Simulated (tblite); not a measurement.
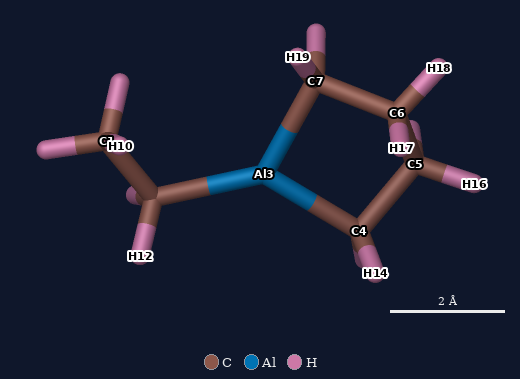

Figure 1. The structure as given in the input (stick view, seen at a tilt; atoms are numbered from 1 in the order of the input). Sticks mark near contacts. Bond lengths as drawn: Al–C 2.00 to 2.01 Å, C–C 1.54 Å and C–H 1.09 to 1.10 Å.

# C6H13Al: frequency calculation

- system: C6H13Al, SMILES C[CH2][Al]1[CH2]CC[CH2]1
- method: GFN2-xTB harmonic vibrations, gas phase (tblite 0.8.0)

It belongs to a series of runs on one base structure; here: H on Al replaced by C2H5.

**The input**
```
{"job": {"kind": "ir", "xc": "GFN2-xTB", "basis": "xTB"}, "charge": 0, "multiplicity": 1}
C      3.048542    -0.726570    -0.188089
C      2.314588     0.553989    -0.621743
Al     0.354707     0.351165    -0.280649
C     -1.178617     1.638597    -0.242248
C     -2.329085     0.615425    -0.326465
C     -2.033288    -0.599379     0.566640
C     -0.726460    -1.289014     0.125739
H      4.114031    -0.676133    -0.414426
H      2.632709    -1.596849    -0.696616
H      2.933972    -0.887306     0.883738
H      2.525477     0.741893    -1.684326
H      2.743542     1.413966    -0.088677
H     -1.283113     2.383805    -1.037651
H     -1.271743     2.197877     0.698326
H     -2.426847     0.264413    -1.358556
H     -3.285328     1.061948    -0.036507
H     -1.927472    -0.247803     1.597536
H     -2.880741    -1.291362     0.539635
H     -0.393525    -1.983688     0.904280
H     -0.936495    -1.914294    -0.752672
```

The first line tells a small driver script what to run in tblite; the rest is the geometry in Å.

Launched with:
```bash
OMP_NUM_THREADS=1 python <driver script> task.json out
```

**What the program printed**
```
mode    cm-1     km/mol
  1      26.5      0.00
  2      64.4      0.12
  3      69.4      0.01
  4     153.8      0.87
  5     185.0     16.35
  6     212.2      2.98
  7     239.8      9.62
  8     301.3     24.44
  9     424.7     12.66
 10     463.7      0.83
 11     510.6      4.32
 12     541.4     37.21
 13     602.9    105.45
 14     664.8    121.39
 15     690.9    159.86
 16     859.5      6.08
 17     883.9      3.37
 18     899.9      1.02
 19     901.5      1.98
 20     963.9     17.34
 21     996.1      0.66
 22    1019.2      3.56
 23    1028.4     11.01
 24    1050.9     22.88
 25    1100.8      0.37
 26    1146.0      2.33
 27    1193.2      0.30
 28    1211.9      4.72
 29    1220.0      5.68
 30    1248.9      0.62
 31    1254.3      0.29
 32    1331.1      1.94
 33    1333.7      2.67
 34    1405.5      0.18
 35    1460.0      0.33
 36    1462.0      0.01
 37    1465.2      1.93
 38    1489.7      0.05
 39    1497.0      0.81
 40    1499.1      1.84
 41    1499.4      1.33
 42    2865.9     28.87
 43    2878.6     13.79
 44    2882.8     55.93
 45    2886.6     49.74
 46    2919.2      5.72
 47    2923.2     53.46
 48    2924.7     49.90
 49    2926.9     98.82
 50    2943.6    103.15
 51    2947.4    104.98
 52    2987.0     63.58
 53    2992.1     45.37
 54    3004.4     28.48
```

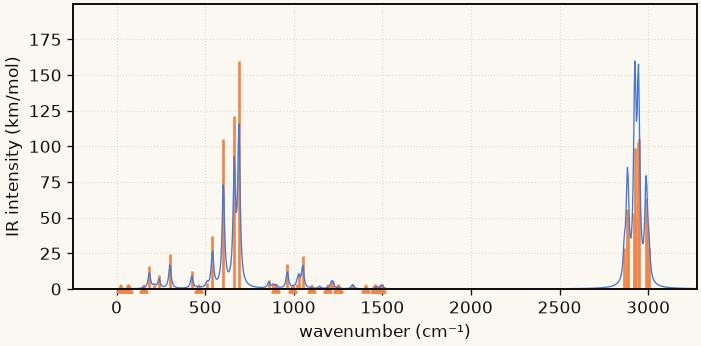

Figure 2. Harmonic infrared spectrum, unscaled: sticks (degenerate modes added up, dark ones marked on the axis) with a Lorentzian envelope of 16 cm⁻¹ full width, scaled to the tallest stick. 54 modes from 26 to 3004 cm⁻¹, none imaginary. The strongest line is at 691 cm⁻¹ (160 km/mol).

**Results in brief**

- outcome: converged
- total energy: −557.4536 eV
- zero-point energy: 106.7250 kcal/mol
- hardware: 1 CPU thread, shared host
- wall time: 2.5 s
- peak memory: 0.18 GiB

Hardware: one thread of Intel Xeon at 2.5 GHz. The machine was shared with other jobs.
